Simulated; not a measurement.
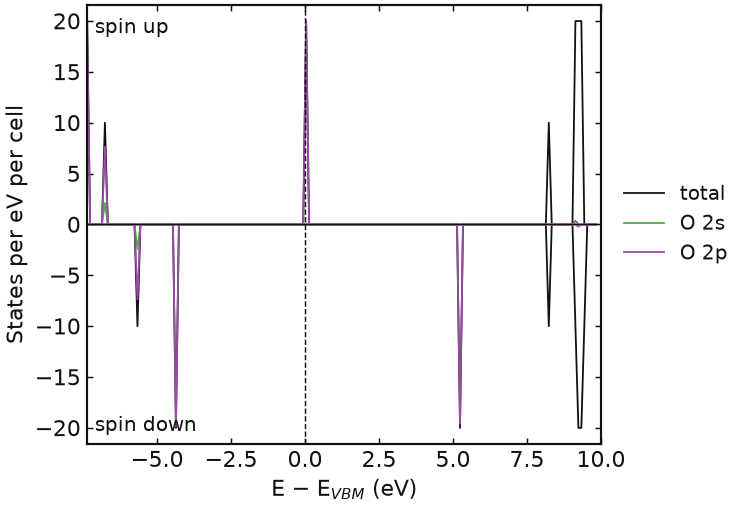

Density of states. Energies are counted from the top of the valence band. The partial curves are projected on Löwdin-orthogonalised atomic shells; they sum to less than the total at higher energies, where shells without a projector contribute. Spin-down states are drawn negative.

Structure: O (molecule), 2 atoms in the cell, molecule type.

DFT HSE06, scalar-relativistic, plane waves, PAW, spin-polarised, one k point, Γ, 420 eV cutoff, Gaussian smearing of 0.01 eV.

Is there a gap at the Fermi level, and how wide?

There is a gap; over the k points computed it is 5.27 eV.

Is the cell magnetic? Give the net moment.

The two spin channels differ: the cell has a net moment of 2.0 μB, with spin up in the majority.

Which states form the top of the valence band?

By projected weight, the top eV of the valence band is O 2p almost alone.

The HSE06 single point behind this (2 atoms in its input) took 16 s (wall time) on 4 threads (processor not recorded). The program was a development build.
